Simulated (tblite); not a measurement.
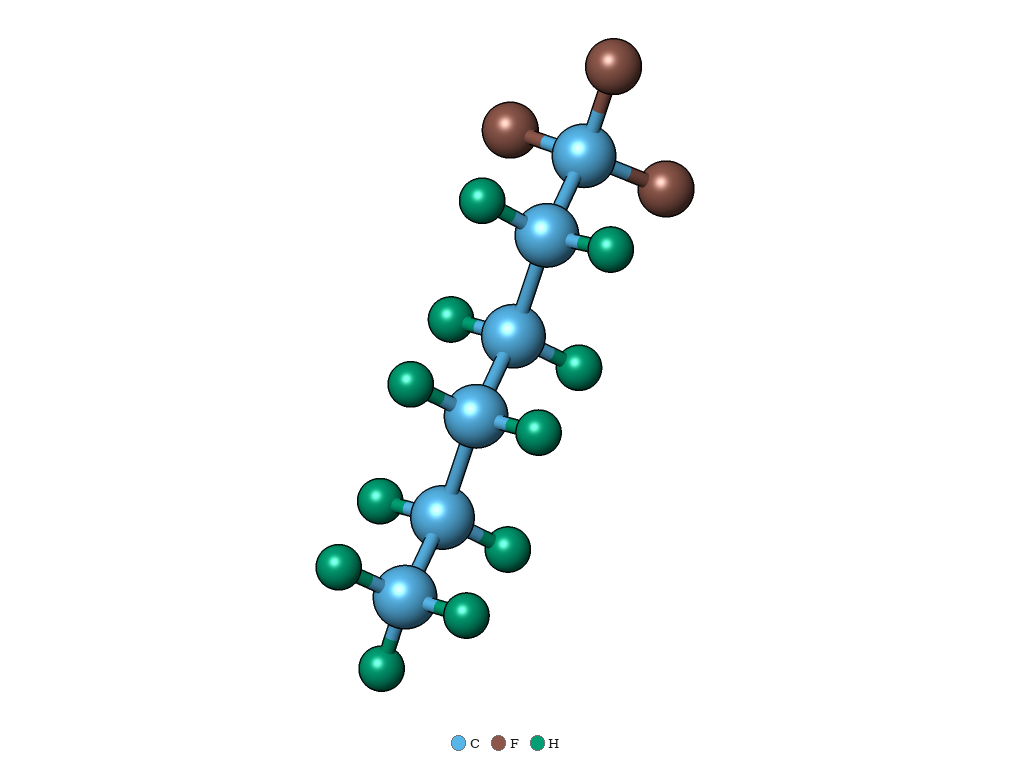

Source: calculation with tblite.

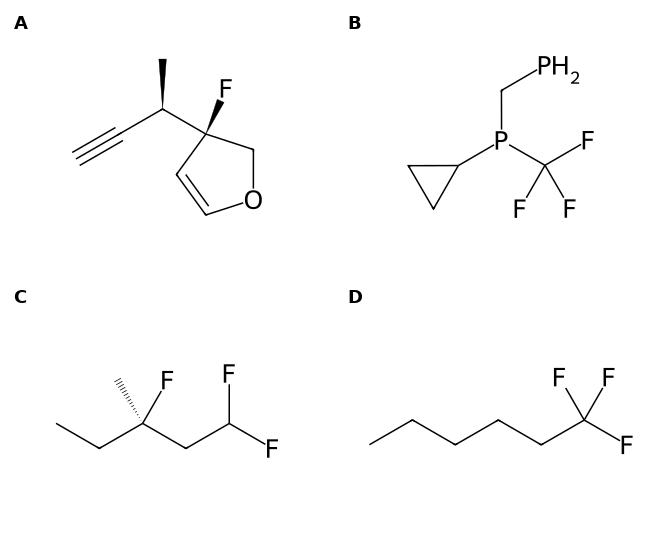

The first picture shows one of the molecules drawn in the second. Which?

Answer. D, `CCCCCC(F)(F)F`.

Time and hardware: 4 timed runs behind this (inputs of 19 to 20 atoms) needed 0.58 to 0.78 s of wall time each, on one thread of various Arm Neoverse and Intel Xeon processors. The hosts were shared with other jobs, which can slow a run.
